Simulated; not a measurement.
# Ab initio melt-quench of B22.5Ba6.7O60.7Si10.1 (178 atoms), part 3 of 7

Aim: cool B22.5Ba6.7O60.7Si10.1 (178 atoms) from the melt with forces from DFT, and see what structure freezes in.

Kohn-Sham DFT, PBE, PAW (set soft_2), plane waves.

The cell: 40 B, 12 Ba, 108 O and 18 Si. Sampling is at Γ alone, for a cell whose shortest periodic width is 13 Å. No spin–orbit coupling is included.

So far, density (g/cm³): step 5 (structure statistics late in the run) 3.35.

### Step 6. Quench from 2100 to 300 K

The set temperature is lowered linearly, to freeze the liquid.

input.yaml reads:

```yaml
crystal:
  lattice:
    - [12.8831, 0.0, 0.0]
    - [0.0, 12.8831, 0.0]
    - [0.0, 0.0, 12.8831]
  atoms:
    - { symbol: B, position: [0.84155, 0.20349, 0.66304] }
    - { symbol: B, position: [0.33444, 0.89149, 0.99049] }
    - { symbol: B, position: [0.72987, 0.68681, 0.1293] }
    - { symbol: B, position: [0.21343, 0.07627, 0.05689] }
    - { symbol: B, position: [0.71925, 0.77151, 0.63835] }
    - { symbol: B, position: [0.02033, 0.10502, 0.68642] }
    - { symbol: B, position: [0.5997, 0.39808, 0.82064] }
    - { symbol: B, position: [0.39912, 0.96901, 0.78753] }
    - { symbol: B, position: [0.31149, 0.78274, 0.44765] }
    - { symbol: B, position: [0.50659, 0.34165, 0.11751] }
    - { symbol: B, position: [0.49263, 0.15052, 0.21019] }
    - { symbol: B, position: [0.79016, 0.25681, 0.42829] }
    - { symbol: B, position: [0.96969, 0.60852, 0.84513] }
    - { symbol: B, position: [0.18309, 0.12521, 0.34798] }
    - { symbol: B, position: [0.0477, 0.15821, 0.50759] }
    - { symbol: B, position: [0.10264, 0.10464, 0.1954] }
    - { symbol: B, position: [0.72333, 0.43056, 0.2708] }
    - { symbol: B, position: [0.04868, 0.31666, 0.37899] }
    - { symbol: B, position: [0.46819, 0.90737, 0.49227] }
    - { symbol: B, position: [0.03737, 0.42329, 0.683] }
    - { symbol: B, position: [0.11338, 0.89354, 0.45559] }
    - { symbol: B, position: [0.69115, 0.12621, 0.14663] }
    - { symbol: B, position: [0.18582, 0.49103, 0.16112] }
    - { symbol: B, position: [0.95747, 0.25764, 0.21207] }
    - { symbol: B, position: [0.70086, 0.31988, 0.10208] }
    - { symbol: B, position: [0.83646, 0.85256, 0.31312] }
    - { symbol: B, position: [0.07321, 0.91567, 0.64101] }
    - { symbol: B, position: [0.43825, 0.38586, 0.36257] }
    - { symbol: B, position: [0.86692, 0.52104, 0.39599] }
    - { symbol: B, position: [0.88276, 0.38003, 0.06501] }
    - { symbol: B, position: [0.61506, 0.40587, 0.62248] }
    - { symbol: B, position: [0.36041, 0.02884, 0.17004] }
    [... 140 atom lines left out ...]
    - { symbol: Si, position: [0.20785, 0.56089, 0.75895] }
    - { symbol: Si, position: [0.70629, 0.89145, 0.44157] }
    - { symbol: Si, position: [0.21919, 0.87184, 0.1573] }
    - { symbol: Si, position: [0.86393, 0.04649, 0.41766] }
    - { symbol: Si, position: [0.0159, 0.54421, 0.0212] }
    - { symbol: Si, position: [0.77424, 0.90333, 0.80193] }
kpoints:
  mp_grid: { grid: [1, 1, 1] }
hamiltonian:
  xc: pbe
scf:
  occupations: { method: fermi_dirac, width: 0.181 }
output:
  forces: true
md:
  timestep: 1.5
  n_steps: 920
  ensemble: nvt_langevin
  temperature: 2100
  initial_velocities: maxwell_boltzmann
  seed: 9501
  temperature_schedule: [{ n_steps: 920, end_temperature: 300.0 }]
```

On the command line:

```console
$ dft run input.yaml --threads 32 --pin off --max-ram 92160MiB --backend cuda --events-out ev --progress --plain --runs-dir out --max-vram 78GiB
```

Numbers of over 12 decimals in the logs are rounded to 6 here.

The program printed:

```text
[...]
Crystal: 178 atoms, lattice volume = 2138.263 Å³
Basis set: ecut = 420 eV, 41851 PW (Γ), exchange–correlation on 180×180×180 points (8 copies of the dense FFT grid, shifted against one another)
Bands: 678, of which v1, the nominal top of the filled ones, is band 480 counted from 1 (479 counted from 0)
Symmetry: 1 space group operations
k-points: 1
[...]
SCF iter   1: F=—  HF=-150481.333901 eV  |F-HF|=—  |Δ(HF+E_count)|=         —  Δρ=5.01e-3  dr2=8.47e-1  ethr=1.77e-3  ⟨swp⟩=8.0  Hψ=3377  notcnv=0  defer=57
[...]
SCF iter   2: F=—  HF=-150481.273031 eV  |F-HF|=—  |Δ(HF+E_count)|=   6.09e-2  Δρ=3.00e-3  dr2=2.04e-1  ethr=8.82e-5  ⟨swp⟩=2.0  Hψ=1141  notcnv=0  defer=57
[...]
SCF iter  11: F=-150481.239389 eV  HF=-150481.239389 eV  |F-HF|=1.36e-8  |Δ(HF+E_count)|=   2.46e-7  Δρ=2.06e-6  dr2=7.89e-8  ethr=1.04e-11  ⟨swp⟩=4.0  Hψ=2004  notcnv=0
SCF 1 converged in 11 iterations: F = -150481.239389 eV  dr2 = 7.89e-8
[...]
md step     0: t =     0.00 fs  T =  2088.2 K (target 2100.0 K)  F+E_penalty+E_count = -150481.23938904 eV  E_kin = 48.045942 eV  (11 SCF iters)
[... from here on, the SCF cycles and remarks between the steps are left out ...]
md step    60: t =    90.00 fs  T =  2008.0 K (target 1983.6 K)  F+E_penalty+E_count = -150481.57420208 eV  E_kin = 46.201585 eV  (11 SCF iters)
md step   130: t =   195.00 fs  T =  1986.7 K (target 1846.6 K)  F+E_penalty+E_count = -150484.57788498 eV  E_kin = 45.711578 eV  (11 SCF iters)
md step   200: t =   300.00 fs  T =  1743.7 K (target 1709.7 K)  F+E_penalty+E_count = -150493.84750653 eV  E_kin = 40.118612 eV  (11 SCF iters)
md step   270: t =   405.00 fs  T =  1618.7 K (target 1572.7 K)  F+E_penalty+E_count = -150497.84643598 eV  E_kin = 37.244332 eV  (11 SCF iters)
md step   340: t =   510.00 fs  T =  1484.9 K (target 1435.8 K)  F+E_penalty+E_count = -150497.80225705 eV  E_kin = 34.164077 eV  (11 SCF iters)
md step   410: t =   615.00 fs  T =  1537.6 K (target 1298.8 K)  F+E_penalty+E_count = -150506.27964864 eV  E_kin = 35.376983 eV  (10 SCF iters)
md step   480: t =   720.00 fs  T =  1474.8 K (target 1161.8 K)  F+E_penalty+E_count = -150508.23427720 eV  E_kin = 33.932138 eV  (10 SCF iters)
md step   550: t =   825.00 fs  T =  1201.3 K (target 1024.9 K)  F+E_penalty+E_count = -150514.02796676 eV  E_kin = 27.639219 eV  (10 SCF iters)
md step   620: t =   930.00 fs  T =  1095.5 K (target 887.9 K)  F+E_penalty+E_count = -150517.35315457 eV  E_kin = 25.206227 eV  (10 SCF iters)
md step   690: t =  1035.00 fs  T =   866.1 K (target 751.0 K)  F+E_penalty+E_count = -150520.44546017 eV  E_kin = 19.927743 eV  (10 SCF iters)
md step   730: t =  1095.00 fs  T =   846.1 K (target 672.7 K)  F+E_penalty+E_count = -150523.73917168 eV  E_kin = 19.466518 eV  (9 SCF iters)
md step   740: t =  1110.00 fs  T =   815.5 K (target 653.2 K)  F+E_penalty+E_count = -150523.53199888 eV  E_kin = 18.763466 eV  (9 SCF iters)
md step   750: t =  1125.00 fs  T =   785.9 K (target 633.6 K)  F+E_penalty+E_count = -150524.43379831 eV  E_kin = 18.082686 eV  (9 SCF iters)
md step   760: t =  1140.00 fs  T =   773.5 K (target 614.0 K)  F+E_penalty+E_count = -150524.25683326 eV  E_kin = 17.797594 eV  (10 SCF iters)
md step   770: t =  1155.00 fs  T =   823.9 K (target 594.5 K)  F+E_penalty+E_count = -150526.95453328 eV  E_kin = 18.956029 eV  (10 SCF iters)
md step   780: t =  1170.00 fs  T =   731.7 K (target 574.9 K)  F+E_penalty+E_count = -150525.82042970 eV  E_kin = 16.834844 eV  (9 SCF iters)
md step   790: t =  1185.00 fs  T =   682.8 K (target 555.3 K)  F+E_penalty+E_count = -150527.05013255 eV  E_kin = 15.709586 eV  (10 SCF iters)
md step   800: t =  1200.00 fs  T =   671.6 K (target 535.8 K)  F+E_penalty+E_count = -150527.94324230 eV  E_kin = 15.451888 eV  (10 SCF iters)
md step   810: t =  1215.00 fs  T =   653.5 K (target 516.2 K)  F+E_penalty+E_count = -150528.80892105 eV  E_kin = 15.036637 eV  (10 SCF iters)
md step   820: t =  1230.00 fs  T =   604.7 K (target 496.6 K)  F+E_penalty+E_count = -150528.75267482 eV  E_kin = 13.914020 eV  (9 SCF iters)
md step   830: t =  1245.00 fs  T =   559.5 K (target 477.1 K)  F+E_penalty+E_count = -150527.90372973 eV  E_kin = 12.872042 eV  (9 SCF iters)
md step   840: t =  1260.00 fs  T =   608.6 K (target 457.5 K)  F+E_penalty+E_count = -150529.88181742 eV  E_kin = 14.002258 eV  (9 SCF iters)
md step   850: t =  1275.00 fs  T =   564.8 K (target 437.9 K)  F+E_penalty+E_count = -150530.14417951 eV  E_kin = 12.994312 eV  (9 SCF iters)
md step   860: t =  1290.00 fs  T =   517.9 K (target 418.4 K)  F+E_penalty+E_count = -150530.21983827 eV  E_kin = 11.916901 eV  (10 SCF iters)
md step   870: t =  1305.00 fs  T =   550.0 K (target 398.8 K)  F+E_penalty+E_count = -150530.93277233 eV  E_kin = 12.653927 eV  (9 SCF iters)
md step   880: t =  1320.00 fs  T =   509.8 K (target 379.2 K)  F+E_penalty+E_count = -150530.16406482 eV  E_kin = 11.730577 eV  (9 SCF iters)
md step   890: t =  1335.00 fs  T =   568.9 K (target 359.7 K)  F+E_penalty+E_count = -150532.01878560 eV  E_kin = 13.089909 eV  (9 SCF iters)
md step   900: t =  1350.00 fs  T =   515.0 K (target 340.1 K)  F+E_penalty+E_count = -150532.00731222 eV  E_kin = 11.848158 eV  (9 SCF iters)
md step   910: t =  1365.00 fs  T =   437.1 K (target 320.5 K)  F+E_penalty+E_count = -150532.43135893 eV  E_kin = 10.056027 eV  (9 SCF iters)
md step   919: t =  1378.50 fs  T =   426.9 K (target 302.9 K)  F+E_penalty+E_count = -150533.51376774 eV  E_kin = 9.821519 eV  (7 SCF iters)
md step   920: t =  1380.00 fs  T =   414.9 K (target 301.0 K)  F+E_penalty+E_count = -150533.49793468 eV  E_kin = 9.545776 eV  (9 SCF iters)
SCF converged after 9 iterations
Free energy (F): -150533.497935 eV
[...]
Internal energy: -150533.497813 eV  (E = F + TS)
E sigma→0 (E₀):  -150533.497874 eV
Entropy (-TS):   -0.000122 eV (-0.001 meV/atom)
Fermi energy:    7.135560 eV
[...]
--- Forces (eV/Å), atoms counted from 1 ---
[... 178 lines of forces left out ...]
  max |Σ_I F_I| component: 1.08e-4 eV/Å
--- MD trajectory: 920 steps, t = 0.0 → 1380.0 fs ---
[...]
```

Wall time 9.8 min (1 × NVIDIA GB200 with 32 threads of Arm Neoverse V2, shared host); peak memory 1.6 GiB.

That memory is the host's.

Rows from the run:

```tsv
time (fs)	T (K)	potential (meV/atom)
0.0	2088	0.0
90.0	2008	-1.9
195.0	1987	-18.8
285.0	1747	-68.6
375.0	1519	-78.6
459.0	1767	-101.2
555.0	1597	-138.7
645.0	1381	-117.0
735.0	1244	-139.3
825.0	1201	-184.2
919.5	1067	-196.0
1005.0	931	-206.3
1095.0	846	-238.8
1185.0	683	-257.4
1290.0	518	-275.2
1380.0	415	-293.6
```

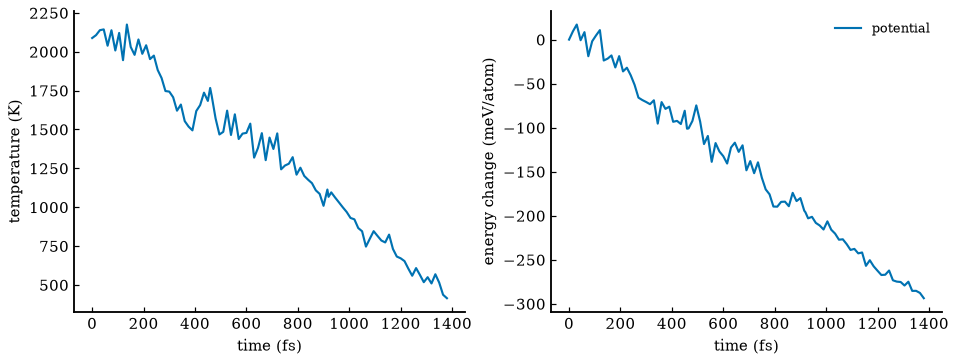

Temperature and energies against time.

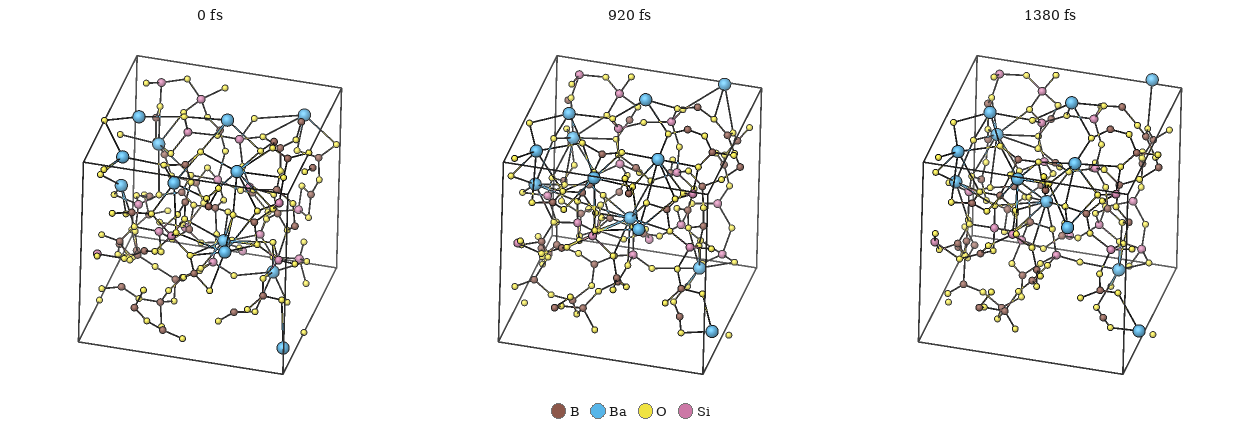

3 frames of the run. Bonds to atoms that aren't drawn are left out.

Mean square displacement at the end: B 1.1 Å², Ba 1.1 Å², O 1.2 Å², Si 0.58 Å².

Potential energy along the quench, in blocks of steps:

```tsv
from (ps)	to (ps)	mean T (K)	potential energy (meV/atom, from the first step)
0.00	0.09	2095	1.9
0.10	0.20	2045	-14.0
0.21	0.30	1882	-52.2
0.32	0.41	1596	-79.5
0.42	0.49	1657	-91.1
0.51	0.60	1508	-119.5
0.61	0.70	1406	-130.6
0.72	0.81	1293	-167.5
0.82	0.92	1121	-184.1
0.92	1.00	1022	-205.9
1.02	1.11	834	-228.4
1.12	1.20	745	-251.9
1.22	1.29	585	-269.9
1.30	1.38	499	-284.3
```

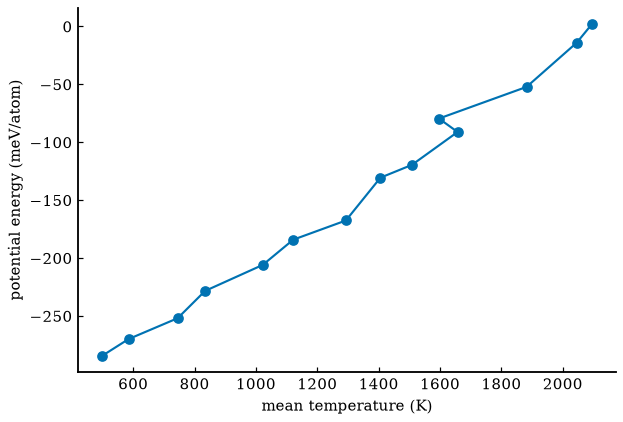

Potential energy against temperature along the quench.

The set temperature runs from 2100 K to 300 K at 1304 K/ps. The potential energy falls by 286 meV/atom from the first block (2095 K) to the last (499 K); harmonic vibrations alone would give 206 meV/atom, and the rest comes from structural change and anharmonicity.

(Continued in part 4 of 7.)

[Logs are printed without paths, hosts, clocks, repeated set-up lines and the standing remarks that a program may print on its own settings, such as how far it seeks lower states.]

[Hosts, paths, dates, database ids (printed as entryN), source tags and the programs' standing remarks are cut or masked in the printed files.]
